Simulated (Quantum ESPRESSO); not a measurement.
# Si/GaAs(110) interfaces, stepped through the in-plane cubic lattice constant, part 6 of 11

Aim: how the results for Si/GaAs(110) interfaces change with the in-plane cubic lattice constant.

Quantum ESPRESSO 7.5; plane-wave DFT, LDA, GBRV ultrasoft pseudopotentials.

So far. Step 5 (Variable-cell relaxation, 5.332 Å):  The last row is no step: it is a fresh SCF in the final cell with a new plane-wave basis, -0 meV from the row before.

## 11. Variable-cell relaxation, 5.384 Å

System of this step: Si, held at a = 5.384 Å in the (110) plane. Symmetry: Fd-3m, No. 227, cubic system. The conventional cell has a = 5.381 Å, b = 5.381 Å, c = 5.381 Å, α = 90.00°, β = 90.00°, γ = 90.00°. Nearest to Si lie 4 Si at 2.33 Å. That group holds within 0.01 Å; judged at 0.001 Å it is Imma (No. 74).

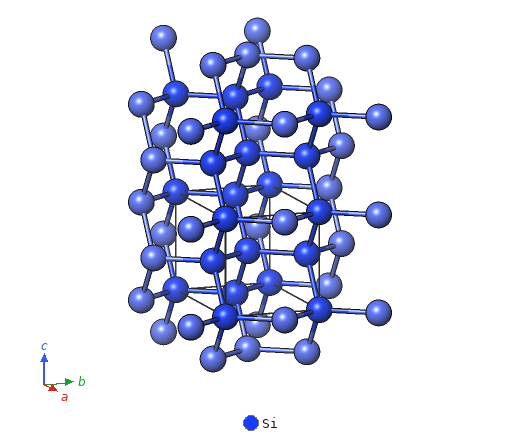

The cell of this step (silicon blue). 1×1×2 cells are drawn. Some periodic images of atoms are drawn too.

The input, m1.first.relax.in:

```
&control
  prefix = 'm1.first.relax'
  outdir = './out'
  pseudo_dir = './pseudo'
  nstep = 70
  forc_conv_thr = 0.0004
  calculation = 'vc-relax'
/
&system
  ibrav = 0
  nat = 4
  ntyp = 1
  ecutwfc = 48
  ecutrho = 240
  occupations = 'smearing'
  smearing = 'fd'
  degauss = 0.002
/
&electrons
  conv_thr = 1e-09
  mixing_beta = 0.4
  electron_maxstep = 120
/
&ions
/
&cell
  cell_dofree = 'z'
  press_conv_thr = 0.4
/
ATOMIC_SPECIES
  Si  28.0850  si_lda_v1.uspp.F.UPF
CELL_PARAMETERS angstrom
  5.38400000000000 0.00000000000000 0.00000000000000
  0.00000000000000 3.80706290990837 0.00000000000000
  0.00000000000000 0.00000000000000 3.80059090296153
ATOMIC_POSITIONS crystal
  Si  0.000000000000 0.000000000000 0.000000000000
  Si  0.250000000000 0.500000000000 0.000000000000
  Si  0.500000000000 0.500000000000 0.500000000000
  Si  0.750000000000 0.000000000000 0.500000000000
K_POINTS automatic
  3 4 4 0 0 0
```

Command:

```sh
$ OMP_NUM_THREADS=1 mpirun -n 4 pw.x -nk 2 -in m1.first.relax.in > m1.first.relax.out
```

The log of the run:

```text
[banner, memory and clock lines left out]
Program PWSCF v.7.5 starts
[...]
Message from routine setup:
[...]
number of electrons       =        16.00
     number of Kohn-Sham states=           12
     kinetic-energy cutoff     =      48.0000  Ry
     charge density cutoff     =     240.0000  Ry
[...]
number of k points=    18  Fermi-Dirac smearing, width (Ry)=  0.0020
[...]
Dense  grid:    33003 G-vectors     FFT dimensions: (  54,  36,  36)
[...]
Starting wfcs are   16 randomized atomic wfcs
[...]
estimated scf accuracy    <       0.12488415 Ry
[...]
estimated scf accuracy    <       0.03344207 Ry
[...]
estimated scf accuracy    <       0.00063559 Ry
[...]
estimated scf accuracy    <       0.00009719 Ry
[...]
estimated scf accuracy    <       0.00000176 Ry
[...]
estimated scf accuracy    <       0.00000085 Ry
[...]
estimated scf accuracy    <          1.5E-09 Ry
[...]
estimated scf accuracy    <          1.0E-09 Ry
[...]
the Fermi energy is     6.5770 ev
!    total energy              =     -38.51090842 Ry
     estimated scf accuracy    <          2.2E-10 Ry
     smearing contrib. (-TS)   =      -0.00000036 Ry
     internal energy E=F+TS    =     -38.51090806 Ry
[...]
one-electron contribution =      10.51159120 Ry
     hartree contribution      =       2.19751953 Ry
     xc contribution           =     -17.31586797 Ry
     ewald contribution        =     -33.90415083 Ry
     convergence has been achieved in   9 iterations
[...]
Total force =     0.001368     Total SCF correction =     0.000000
[...]
estimated scf accuracy    <       0.00000783 Ry
[...]
estimated scf accuracy    <       0.00000151 Ry
[...]
estimated scf accuracy    <       0.00000005 Ry
[...]
estimated scf accuracy    <       0.00000001 Ry
[...]
estimated scf accuracy    <          1.4E-09 Ry
[...]
the Fermi energy is     6.5414 ev
!    total energy              =     -38.51112285 Ry
     estimated scf accuracy    <          2.1E-10 Ry
     smearing contrib. (-TS)   =      -0.00000032 Ry
     internal energy E=F+TS    =     -38.51112252 Ry
[...]
one-electron contribution =      10.45597574 Ry
     hartree contribution      =       2.20350219 Ry
     xc contribution           =     -17.30685028 Ry
     ewald contribution        =     -33.86375016 Ry
     convergence has been achieved in   6 iterations
[...]
Total force =     0.002263     Total SCF correction =     0.000010
[...]
estimated scf accuracy    <       0.00001404 Ry
[...]
estimated scf accuracy    <       0.00000273 Ry
[...]
estimated scf accuracy    <       0.00000009 Ry
[...]
estimated scf accuracy    <       0.00000002 Ry
[...]
estimated scf accuracy    <          2.6E-09 Ry
[...]
estimated scf accuracy    <          4.4E-10 Ry
[...]
the Fermi energy is     6.4804 ev
!    total energy              =     -38.51127432 Ry
     estimated scf accuracy    <          1.8E-11 Ry
     smearing contrib. (-TS)   =      -0.00000041 Ry
     internal energy E=F+TS    =     -38.51127391 Ry
[...]
one-electron contribution =      10.37308465 Ry
     hartree contribution      =       2.21250359 Ry
     xc contribution           =     -17.29340637 Ry
     ewald contribution        =     -33.80345578 Ry
     convergence has been achieved in   7 iterations
[...]
Total force =     0.003692     Total SCF correction =     0.000003
[...]
estimated scf accuracy    <       0.00000088 Ry
[...]
estimated scf accuracy    <       0.00000020 Ry
[...]
estimated scf accuracy    <          9.3E-09 Ry
[...]
estimated scf accuracy    <          4.5E-10 Ry
[...]
estimated scf accuracy    <          3.3E-11 Ry
[...]
the Fermi energy is     6.4629 ev
!    total energy              =     -38.51129126 Ry
     estimated scf accuracy    <          1.4E-12 Ry
     smearing contrib. (-TS)   =      -0.00000053 Ry
     internal energy E=F+TS    =     -38.51129072 Ry
[...]
one-electron contribution =      10.35156298 Ry
     hartree contribution      =       2.21478249 Ry
     xc contribution           =     -17.28984176 Ry
     ewald contribution        =     -33.78779443 Ry
     convergence has been achieved in   6 iterations
[...]
Total force =     0.001976     Total SCF correction =     0.000001
[...]
estimated scf accuracy    <       0.00000013 Ry
[...]
estimated scf accuracy    <       0.00000004 Ry
[...]
estimated scf accuracy    <          2.2E-10 Ry
[...]
the Fermi energy is     6.4599 ev
!    total energy              =     -38.51129462 Ry
     estimated scf accuracy    <          4.7E-12 Ry
     smearing contrib. (-TS)   =      -0.00000062 Ry
     internal energy E=F+TS    =     -38.51129400 Ry
[...]
one-electron contribution =      10.34758222 Ry
     hartree contribution      =       2.21515729 Ry
     xc contribution           =     -17.28913762 Ry
     ewald contribution        =     -33.78489590 Ry
     convergence has been achieved in   4 iterations
[...]
Total force =     0.000401     Total SCF correction =     0.000000
[...]
number of electrons       =        16.00
     number of Kohn-Sham states=           12
     kinetic-energy cutoff     =      48.0000  Ry
     charge density cutoff     =     240.0000  Ry
[...]
number of k points=    18  Fermi-Dirac smearing, width (Ry)=  0.0020
[...]
Dense  grid:    33367 G-vectors     FFT dimensions: (  54,  36,  36)
[...]
Starting wfcs are   16 randomized atomic wfcs
[...]
estimated scf accuracy    <       0.12491716 Ry
[...]
estimated scf accuracy    <       0.03249279 Ry
[...]
estimated scf accuracy    <       0.00057969 Ry
[...]
estimated scf accuracy    <       0.00003156 Ry
[...]
estimated scf accuracy    <       0.00000379 Ry
[...]
estimated scf accuracy    <       0.00000067 Ry
[...]
estimated scf accuracy    <          3.7E-09 Ry
[...]
estimated scf accuracy    <          2.6E-10 Ry
[...]
estimated scf accuracy    <          1.3E-10 Ry
[...]
the Fermi energy is     6.4599 ev
!    total energy              =     -38.51129530 Ry
     estimated scf accuracy    <          1.2E-12 Ry
     smearing contrib. (-TS)   =      -0.00000062 Ry
     internal energy E=F+TS    =     -38.51129468 Ry
[...]
one-electron contribution =      10.34758186 Ry
     hartree contribution      =       2.21515712 Ry
     xc contribution           =     -17.28913776 Ry
     ewald contribution        =     -33.78489590 Ry
     convergence has been achieved in  10 iterations
[...]
Total force =     0.000401     Total SCF correction =     0.000000
[...]
```

It took 18 s on 4 MPI ranks of Arm Neoverse V1, shared host; peak memory 0.31 GiB; 70 s of CPU time.

Relaxation path:

| step | energy less that of the first step (eV) | largest force (eV/Å) | volume (Å³) |
| --- | --- | --- | --- |
| 1 | 0.0000 | 0.0176 | 77.90 |
| 2 | -0.0029 | 0.0291 | 78.18 |
| 3 | -0.0050 | 0.0475 | 78.60 |
| 4 | -0.0052 | 0.0254 | 78.71 |
| 5 | -0.0053 | 0.0052 | 78.73 |
| 6 | -0.0053 | 0.0052 | 78.73 |

| cell as run | before | after | change |
| --- | --- | --- | --- |
| a (Å) | 5.384 | 5.384 | +0.0 % |
| b (Å) | 3.807 | 3.807 | +0.0 % |
| c (Å) | 3.801 | 3.841 | +1.1 % |
| volume (Å³/atom) | 19.48 | 19.68 | +1.1 % |

 The last row is no step: it is a fresh SCF in the final cell with a new plane-wave basis, -0 meV from the row before.

Numbers from this step:

```
free energy  : -523.9729 eV
Fermi energy : 6.460 eV
```

## 12. Ground state, 5.384 Å

The input, m1.first.bulk.in:

```
&control
  prefix = 'm1.first.bulk'
  outdir = './out'
  pseudo_dir = './pseudo'
  calculation = 'scf'
  tprnfor = .true.
/
&system
  ibrav = 0
  nat = 4
  ntyp = 1
  ecutwfc = 40
  ecutrho = 200
  occupations = 'smearing'
  smearing = 'fd'
  degauss = 0.002
  nbnd = 12
/
&electrons
  conv_thr = 1e-09
  mixing_beta = 0.4
  electron_maxstep = 120
/
ATOMIC_SPECIES
  Si  28.0850  si_lda_v1.uspp.F.UPF
CELL_PARAMETERS angstrom
  5.38400000000000 0.00000000000000 0.00000000000000
  0.00000000000000 3.80706291000000 0.00000000000000
  0.00000000000000 0.00000000000000 3.84104199700000
ATOMIC_POSITIONS crystal
  Si  -0.000566244600 0.000000000000 0.000000000000
  Si  0.250566247200 0.500000000000 0.000000000000
  Si  0.499433753700 0.500000000000 0.500000000000
  Si  0.750566243700 0.000000000000 0.500000000000
K_POINTS automatic
  6 8 8 0 0 0
```

Command:

```sh
$ OMP_NUM_THREADS=1 mpirun -n 4 pw.x -nk 4 -in m1.first.bulk.in > m1.first.bulk.out
```

The log of the run:

```text
[banner, memory and clock lines left out]
Program PWSCF v.7.5 starts
[...]
Message from routine setup:
[...]
number of electrons       =        16.00
     number of Kohn-Sham states=           12
     kinetic-energy cutoff     =      40.0000  Ry
     charge density cutoff     =     200.0000  Ry
[...]
number of k points=   100  Fermi-Dirac smearing, width (Ry)=  0.0020
[...]
Dense  grid:    25381 G-vectors     FFT dimensions: (  45,  36,  36)
[...]
Starting wfcs are   16 randomized atomic wfcs
[...]
estimated scf accuracy    <       0.11868978 Ry
[...]
estimated scf accuracy    <       0.03161036 Ry
[...]
estimated scf accuracy    <       0.00061048 Ry
[...]
estimated scf accuracy    <       0.00008023 Ry
[...]
estimated scf accuracy    <       0.00000121 Ry
[...]
estimated scf accuracy    <       0.00000064 Ry
[...]
estimated scf accuracy    <          5.0E-09 Ry
[...]
estimated scf accuracy    <          1.3E-09 Ry
[...]
the Fermi energy is     6.4055 ev
!    total energy              =     -38.52092777 Ry
     estimated scf accuracy    <          5.9E-11 Ry
     smearing contrib. (-TS)   =      -0.00000032 Ry
     internal energy E=F+TS    =     -38.52092745 Ry
[...]
one-electron contribution =      10.34689878 Ry
     hartree contribution      =       2.19950752 Ry
     xc contribution           =     -17.28243785 Ry
     ewald contribution        =     -33.78489591 Ry
     convergence has been achieved in   9 iterations
[...]
Total force =     0.000478     Total SCF correction =     0.000000
[...]
```

Run time: 13 s. Hardware: 4 MPI ranks; peak memory 0.33 GiB.

Read from the output:

```
free energy                          : -524.1039 eV
Fermi energy                         : 6.405 eV
valence top, on the run's zero       : 6.216 eV
conduction bottom, on the run's zero : 6.598 eV
gap by band count                    : 0.3826 eV
```

(Part 6 of 11 ends here.)

[Logs are printed without paths, hosts, clocks, repeated set-up lines and the standing remarks that a program may print on its own settings, such as how far it seeks lower states.]

[Hosts, paths, dates, database ids (printed as entryN), source tags and the programs' standing remarks are cut or masked in the printed files.]

[Maps of the electrostatic potential energy from the unnamed code leave out the sawtooth potential of an applied field or a dipole correction, so their vacuum need not be flat; planar profiles and work functions include it.]
